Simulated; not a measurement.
## Geometry relaxation, with input and output: WH₂Cl₄

- system: WH₂Cl₄
- method: RKS PBE0/def2-SVP

The input holds or restrains some coordinates. It belongs to a series of runs on one base structure; here: pulled along the bonds that form and break, towards end B. Figures and captions count atoms from 1; the log counts them from 0 in places.

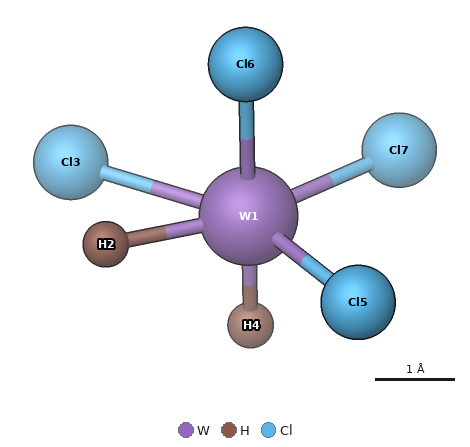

Figure 1. The structure as given in the input (ball-and-stick view, seen at a tilt; atoms are numbered from 1 in the order of the input). Sticks mark near contacts. Bond lengths as drawn: Cl–W 2.39 to 2.59 Å and H–W 1.72 to 1.92 Å.

## Input
```yaml
crystal:
  periodic: [false, false, false]
  atoms:
    - { symbol: W, position_ang: [0.0, 0.0, 0.0] }
    - { symbol: H, position_ang: [0.6057, 0.0, 1.8219] }
    - { symbol: Cl, position_ang: [2.3356, 0.0, 1.1194] }
    - { symbol: H, position_ang: [0.0, 1.72, 0.0] }
    - { symbol: Cl, position_ang: [-2.39, 0.0, 0.0] }
    - { symbol: Cl, position_ang: [0.0, -2.39, 0.0] }
    - { symbol: Cl, position_ang: [0.0, 0.0, -2.39] }
basis:
  gaussian: { orbitals: def2-SVP }
hamiltonian:
  xc: pbe0
relax:
  f_tol: 0.15
  max_steps: 25
  restrain:
    - { distance: [1, 2], at: 1.37, k: 30.0 }
    - { distance: [0, 1], at: 2.92, k: 30.0 }
    - { distance: [0, 2], at: 3.59, k: 30.0 }
```

Machine: 2 threads of Intel Xeon @ 2.90GHz (Ice Lake), 32 GiB of memory available, shared host.

Command:
```bash
dft run input.yaml --threads 2 --pin off --max-ram 3072MiB --backend cpu --events-out ev --progress --plain --runs-dir out
```

## Log
```
The last accepted step is kept in [file] (removed where the run ends without a failure and the disk answers)
Engine: dft, x86_64-unknown-linux-gnu
Functional definition: PBE0
  parameter a = 0.25
  parameter kappa = 0.804
  parameter beta = 0.06672455060314922
  exchange = (1 - a)*pbe_x(kappa = kappa, mu = beta*pi^2/3) + a*exact_x
  correlation = pbe_c(beta = beta)
1146 factors; integrals over basis functions are off by at most 2.4e-4 eV
mean field evaluation 1: about -51909.9202 eV, gradient 4.7e1 eV
mean field evaluation 2: about -51705.4257 eV, gradient 2.5e2 eV
mean field evaluation 4: about -51915.1772 eV, gradient 1.8e1 eV
mean field evaluation 8: about -51916.2200 eV, gradient 8.4e-1 eV
mean field evaluation 16: about -51916.3129 eV, gradient 1.7e-2 eV
mean field evaluation 32: about -51916.3129 eV, gradient 7.0e-5 eV
mean field -51916.31289942 eV, -1907.8893089130 hartree, gradient 1.5e-5 eV, S^2 0.000000; 6 other end points of the search recorded, 0 dependent functions left out
the calculation of the forces begins
reference -51916.31294789 eV, -1907.8893106942 hartree; 42, 42 occupied and 72, 72 virtual orbitals, 1146 factors
relax step   1: F+E_penalty+E_count = -51916.31289942 eV  Δ(F+E_penalty+E_count) = +0.000e0 eV  max|allowed force component| = 3.434e0 eV/Å  E_restraint = 33.70833614 eV  max|allowed force component, restraints' pulls added| = 4.086e1 eV/Å  Δτ_max = 0.0000 Å  (125 SCF iters, accepted)
  distance H 1 - Cl 2 = 1.8671 Å
  distance W 0 - H 1 = 1.9199 Å
  distance W 0 - Cl 2 = 2.5900 Å
these checks for a lower state are left out or cut short: starts, cluster_reference, orbital_swaps, neighbouring_geometries, increment
1146 factors; integrals over basis functions are off by at most 4.3e-4 eV
mean field evaluation 64: about -51916.1048 eV, gradient 4.2e-1 eV
mean field -51916.11414584 eV, -1907.8820048535 hartree, gradient 2.0e-5 eV, S^2 0.000000; 0 other end points of the search recorded, 0 dependent functions left out
[... from here on the field's lines of each further geometry are left out, up to the last ...]
relax step   2: F+E_penalty+E_count = -51916.11414584 eV  Δ(F+E_penalty+E_count) = +1.988e-1 eV  max|allowed force component| = 2.801e0 eV/Å  E_restraint = 19.43249959 eV  max|allowed force component, restraints' pulls added| = 2.960e1 eV/Å  Δτ_max = 0.1950 Å  (74 SCF iters, accepted)
relax step   3: F+E_penalty+E_count = -51916.13186226 eV  Δ(F+E_penalty+E_count) = -1.772e-2 eV  max|allowed force component| = 2.735e0 eV/Å  E_restraint = 8.75937366 eV  max|allowed force component, restraints' pulls added| = 1.884e1 eV/Å  Δτ_max = 0.1949 Å  (66 SCF iters, accepted)
relax step   4: F+E_penalty+E_count = -51916.74596233 eV  Δ(F+E_penalty+E_count) = -6.141e-1 eV  max|allowed force component| = 4.328e0 eV/Å  E_restraint = 1.54199565 eV  max|allowed force component, restraints' pulls added| = 9.249e0 eV/Å  Δτ_max = 0.1932 Å  (61 SCF iters, accepted)
relax step   5: F+E_penalty+E_count = -51918.00553184 eV  Δ(F+E_penalty+E_count) = -1.260e0 eV  max|allowed force component| = 1.358e0 eV/Å  E_restraint = 0.07537157 eV  max|allowed force component, restraints' pulls added| = 1.903e0 eV/Å  Δτ_max = 0.1949 Å  (74 SCF iters, accepted)
relax step   6: F+E_penalty+E_count = -51918.35942406 eV  Δ(F+E_penalty+E_count) = -3.539e-1 eV  max|allowed force component| = 1.264e0 eV/Å  E_restraint = 0.02263749 eV  max|allowed force component, restraints' pulls added| = 7.044e-1 eV/Å  Δτ_max = 0.1945 Å  (54 SCF iters, accepted)
relax step   7: F+E_penalty+E_count = -51918.51887862 eV  Δ(F+E_penalty+E_count) = -1.595e-1 eV  max|allowed force component| = 1.175e0 eV/Å  E_restraint = 0.03446716 eV  max|allowed force component, restraints' pulls added| = 6.421e-1 eV/Å  Δτ_max = 0.1950 Å  (51 SCF iters, accepted)
relax step   8: F+E_penalty+E_count = -51918.58083057 eV  Δ(F+E_penalty+E_count) = -6.195e-2 eV  max|allowed force component| = 1.145e0 eV/Å  E_restraint = 0.02568695 eV  max|allowed force component, restraints' pulls added| = 3.714e-1 eV/Å  Δτ_max = 0.2000 Å  (53 SCF iters, accepted)
relax step   9: F+E_penalty+E_count = -51918.61055825 eV  Δ(F+E_penalty+E_count) = -2.973e-2 eV  max|allowed force component| = 1.084e0 eV/Å  E_restraint = 0.02358730 eV  max|allowed force component, restraints' pulls added| = 3.119e-1 eV/Å  Δτ_max = 0.2000 Å  (54 SCF iters, accepted)
the calculation of the forces begins
reference -51918.61659018 eV, -1907.9739679869 hartree; 42, 42 occupied and 72, 72 virtual orbitals, 1148 factors
relax step  10: F+E_penalty+E_count = -51918.61654522 eV  Δ(F+E_penalty+E_count) = -5.987e-3 eV  max|allowed force component| = 1.015e0 eV/Å  E_restraint = 0.02565980 eV  max|allowed force component, restraints' pulls added| = 7.959e-2 eV/Å  Δτ_max = 0.0400 Å  (47 SCF iters, accepted)
  distance H 1 - Cl 2 = 1.3297 Å
  distance W 0 - H 1 = 2.9197 Å
  distance W 0 - Cl 2 = 3.5995 Å
1148 factors; integrals over basis functions are off by at most 1.0e-3 eV
mean field evaluation 160: about -51918.5395 eV, gradient 1.9e0 eV
```

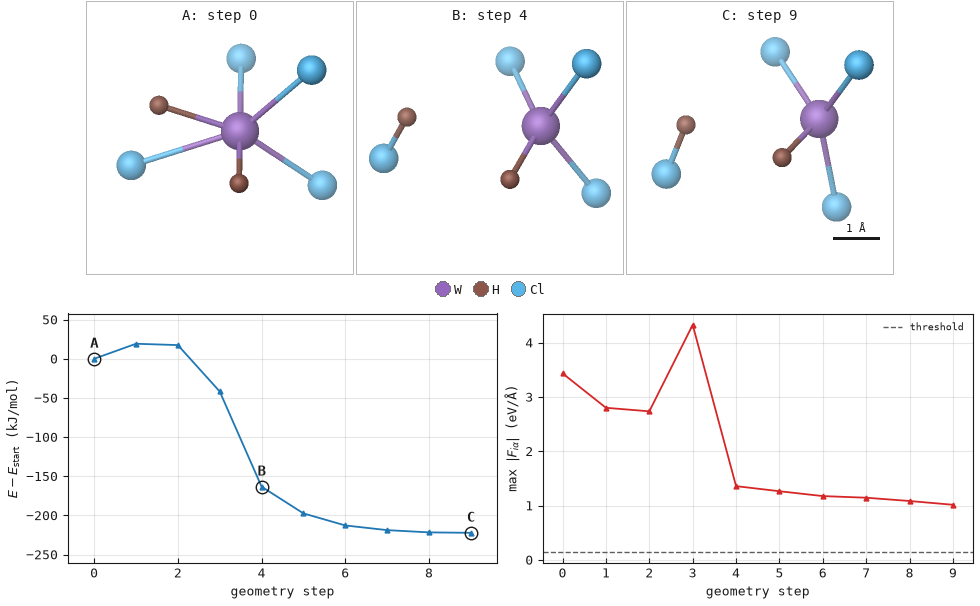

Figure 2. Frames of the restrained relaxation (ball-and-stick view, seen at a tilt) above the curves, on which the letters mark them (the first geometry is step 0 here and step 1 in the log).

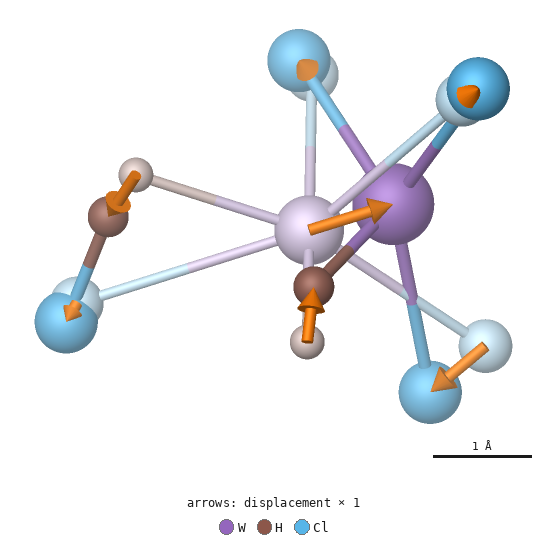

Figure 3. Start (faint) and end (solid) with the displacements as orange arrows, at true length (ball-and-stick view, seen at a tilt). The two geometries are laid on each other by the best rigid fit. The energy falls by 222.3 kJ/mol in 9 geometry steps. Largest force component: 3.4 eV/Å at the start, 1 eV/Å at the end. The atom that moves furthest after the best rigid fit is W1 (0.90 Å). Largest moves by element: W 0.90 Å, Cl 0.75 Å, H 0.68 Å. Among the contacts that change: W1–Cl3 2.590 → 3.600 Å, W1–H2 1.920 → 2.920 Å, H2–Cl3 1.867 → 1.330 Å, W1–Cl5 2.390 → 2.228 Å. New bonds form: H2–Cl3 (1.87 → 1.33 Å). Bonds break: W1–Cl3 (2.59 → 3.60 Å), W1–H2 (1.92 → 2.92 Å). Among the angles that change: H4–W1–Cl6 180.0° → 124.7°, Cl5–W1–Cl7 90.0° → 138.8°, Cl6–W1–Cl7 90.0° → 108.9°. (Atoms are counted from 1 in the order of the input.)

```
mean field -51918.61654522 eV, -1907.9739663347 hartree, gradient 3.9e-5 eV, S^2 0.000000; 3 other end points of the search recorded, 0 dependent functions left out
the calculation of the forces begins
reference -51918.61659018 eV, -1907.9739679869 hartree; 42, 42 occupied and 72, 72 virtual orbitals, 1148 factors
Total energy: -51918.61659018 eV, -1907.9739679869 hartree
Atom 0 at    -0.683389    -0.231343    -0.542080 Å, force    -0.185540    -0.063676    -0.187690 eV/Å
Atom 1 at     1.258336    -0.049563     1.630727 Å, force     1.014747     0.207918    -0.463574 eV/Å
Atom 2 at     2.470810     0.190121     1.140128 Å, force    -0.819353    -0.179802     0.527284 eV/Å
Atom 3 at    -0.282623     1.220887     0.168819 Å, force     0.075321     0.074899     0.060172 eV/Å
Atom 4 at    -2.765012     0.215215     0.115172 Å, force    -0.009094    -0.035305    -0.036284 eV/Å
Atom 5 at    -0.133370    -2.269564     0.283884 Å, force    -0.012775    -0.006310     0.034667 eV/Å
Atom 6 at     0.686550     0.254247    -2.245350 Å, force    -0.063306     0.002277     0.065425 eV/Å
Dipole moment:    -0.316107     0.018907    -0.039596 e Å
```

## Trajectory as extended XYZ (Å, eV, eV/Å), 10 frames, from step=1 to step=10
```
7
Properties=species:S:1:pos:R:3:forces:R:3 step=1 energy=-51916.31290
W     0.0000    0.0000    0.0000   -0.3265  -3.4345   0.5788
H     0.6057    0.0000    1.8219   -2.0334   0.8030  -1.3269
Cl    2.3356    0.0000    1.1194   -0.8536   0.1492  -1.6691
H     0.0000    1.7200    0.0000    0.0989   0.0589   0.2788
Cl   -2.3900    0.0000    0.0000    2.1619   0.4982   0.7152
Cl    0.0000   -2.3900    0.0000    0.2200   0.9692   0.4745
Cl    0.0000    0.0000   -2.3900    0.7327   0.9559   0.9485
7
Properties=species:S:1:pos:R:3:forces:R:3 step=2 energy=-51916.11415
W    -0.1319   -0.0162   -0.1427   -1.4090  -2.8006   1.1430
H     0.6945    0.0042    1.8937    0.3461   0.5715  -1.9410
Cl    2.3703    0.0008    1.1866   -1.4735   0.1063  -0.4158
H     0.0000    1.7196    0.0009    0.3452  -0.4628   0.5112
Cl   -2.3854    0.0025    0.0031    0.8825   0.6521   0.1569
Cl    0.0005   -2.3859    0.0018    0.4848   0.9881   0.6295
Cl    0.0032    0.0049   -2.3920    0.8239   0.9454  -0.0839
7
Properties=species:S:1:pos:R:3:forces:R:3 step=3 energy=-51916.13186
W    -0.2783   -0.0342   -0.2701    0.5340  -1.7450   2.7352
H     0.8150    0.0087    1.9354    2.2474   0.2103  -1.9804
Cl    2.3864    0.0031    1.2717   -2.3018   0.0845   0.7707
H     0.0036    1.7132    0.0056    0.1592  -1.0419   0.3434
Cl   -2.3894    0.0076    0.0009   -1.9732   0.6311   0.1909
Cl    0.0051   -2.3794    0.0068    0.3796   1.2322   0.4093
Cl    0.0090    0.0110   -2.3990    0.9548   0.6288  -2.4692
7
Properties=species:S:1:pos:R:3:forces:R:3 step=4 energy=-51916.74596
W    -0.4317   -0.0542   -0.3837    2.8748  -1.0780   2.2270
H     1.0058    0.0103    1.9659    3.1470   0.0562  -1.5207
Cl    2.3940    0.0083    1.4070   -2.7750   0.0381   1.3243
H     0.0030    1.6887    0.0085   -0.2330  -1.4747  -0.0372
Cl   -2.4551    0.0174    0.0038   -4.3278   0.6203   0.9635
Cl    0.0095   -2.3564    0.0100    0.1241   1.3612   0.1576
Cl    0.0257    0.0159   -2.4602    1.1898   0.4769  -3.1145
7
Properties=species:S:1:pos:R:3:forces:R:3 step=5 energy=-51918.00553
W    -0.4997   -0.0909   -0.4599   -0.5846  -0.1195   0.4026
H     1.1741    0.0139    1.9642    0.8310   0.0237  -0.2948
Cl    2.4253    0.0126    1.5511   -0.5505   0.0256   0.3154
H    -0.0221    1.6022   -0.0041   -0.2098  -1.3579  -0.1091
Cl   -2.6367    0.0502    0.0667   -0.2525   0.3023   0.2834
Cl    0.0146   -2.2973    0.0165    0.1366   0.8697   0.1111
Cl    0.0958    0.0393   -2.5832    0.6299   0.2561  -0.7087
7
Properties=species:S:1:pos:R:3:forces:R:3 step=6 energy=-51918.35942
W    -0.5819   -0.1308   -0.4941   -0.3896   0.1521  -0.3093
H     1.1323    0.0251    1.8800    1.2640   0.0223  -0.4322
Cl    2.4147    0.0256    1.5040   -1.0050   0.0404   0.4415
H    -0.0041    1.4176    0.0545   -0.2108  -0.7044  -0.1479
Cl   -2.6945    0.1222    0.1228   -0.0104   0.1828   0.1632
Cl    0.0806   -2.2191    0.0854    0.0881   0.1792   0.0785
Cl    0.2043    0.0894   -2.6013    0.2638   0.1274   0.2061
7
Properties=species:S:1:pos:R:3:forces:R:3 step=7 energy=-51918.51888
W    -0.6538   -0.1875   -0.5224   -0.2638   0.1202  -0.6104
H     1.1154    0.0281    1.8056    1.1748   0.0395  -0.4186
Cl    2.3898    0.0548    1.4175   -0.9104   0.0380   0.4572
H    -0.0563    1.2854    0.0486   -0.0801  -0.1658  -0.0300
Cl   -2.7221    0.2061    0.2054    0.1919   0.0251  -0.0022
Cl    0.1039   -2.2105    0.1274   -0.0161  -0.0516   0.0485
Cl    0.3744    0.1536   -2.5309   -0.0962  -0.0054   0.5554
7
Properties=species:S:1:pos:R:3:forces:R:3 step=8 energy=-51918.58083
W    -0.6764   -0.1994   -0.5520   -0.0996   0.0298  -0.2721
H     1.1461    0.0084    1.7244    1.1446   0.0911  -0.4495
Cl    2.4042    0.1031    1.2974   -0.8857  -0.0346   0.4990
H    -0.1378    1.2545    0.0977   -0.0709  -0.0808  -0.0343
Cl   -2.7266    0.1993    0.2133    0.0164   0.0365  -0.0115
Cl    0.0082   -2.2233    0.1852   -0.0387  -0.0688   0.0368
Cl    0.5337    0.1874   -2.4147   -0.0661   0.0268   0.2316
7
Properties=species:S:1:pos:R:3:forces:R:3 step=9 energy=-51918.61056
W    -0.6877   -0.2403   -0.5483   -0.0915   0.2734  -0.1029
H     1.2349   -0.0181    1.6385    1.0842   0.1668  -0.4842
Cl    2.4610    0.1657    1.1517   -0.8799  -0.1350   0.5426
H    -0.2602    1.2028    0.1932    0.0108  -0.0905  -0.0920
Cl   -2.7616    0.2315    0.1122   -0.0247  -0.0714  -0.0222
Cl   -0.0957   -2.2608    0.2770   -0.0284  -0.1303   0.0444
Cl    0.6606    0.2491   -2.2730   -0.0705  -0.0129   0.1144
7
Properties=species:S:1:pos:R:3:forces:R:3 step=10 energy=-51918.61654
W    -0.6834   -0.2313   -0.5421   -0.1855  -0.0637  -0.1877
H     1.2583   -0.0496    1.6307    1.0147   0.2079  -0.4636
Cl    2.4708    0.1901    1.1401   -0.8194  -0.1798   0.5273
H    -0.2826    1.2209    0.1688    0.0753   0.0749   0.0602
Cl   -2.7650    0.2152    0.1152   -0.0091  -0.0353  -0.0363
Cl   -0.1334   -2.2696    0.2839   -0.0128  -0.0063   0.0347
Cl    0.6865    0.2542   -2.2454   -0.0633   0.0023   0.0654
```

## Summary

```json
{"quantity": "outcome", "value": "converged under the restraints of the input"}
{"quantity": "total energy", "value": "−51918.6166 eV"}
{"quantity": "mean-field energy", "value": "−51918.6166 eV"}
{"quantity": "largest force (length of the vector) at the end, held atoms and coordinates included", "value": "1.135 eV/Å"}
{"quantity": "wall time", "value": "48 s (CPU time 92 s)"}
{"quantity": "peak memory", "value": "0.32 GiB"}
```
